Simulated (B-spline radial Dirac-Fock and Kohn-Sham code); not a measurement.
Lr²⁺ ([Rn] 5f14 7s1). Method: independent-particle rates on relativistic LDA orbitals of the hole state (multipoles to L = 3), energies from Dirac–Fock ΔSCF (computed with a B-spline radial code). Widths ruled by Coster–Kronig decay come out up to twice the measured ones in this model.

Before looking at the plot, say what to expect. Its caption: X-ray emission lines that fill an L1 (2s) hole, as sticks, on a logarithmic intensity axis.

The strongest line is L1-M2 (Lβ4) at 22.611 keV with 36.8 % of the photons, then L1-M3 (Lβ3) at 24.222 keV (22 %), L1-L3 at 7.7342 keV (10 %), L1-N2 (Lγ2) at 28.119 keV (10 %), L1-N3 (Lγ3) at 28.566 keV (7.7 %). The hole has a width of 18.4 eV and a fluorescence yield of 0.242.

The computed plot:

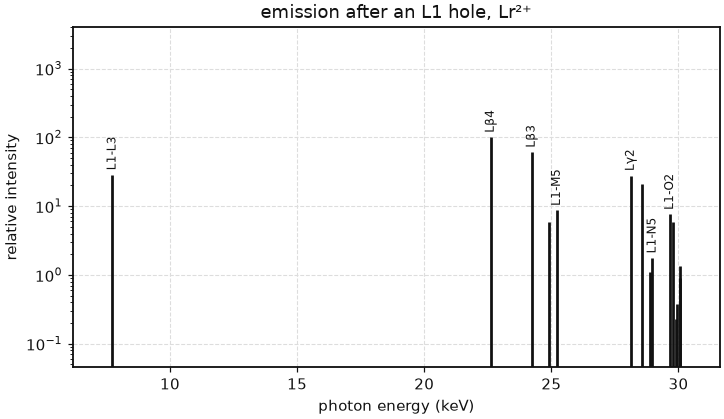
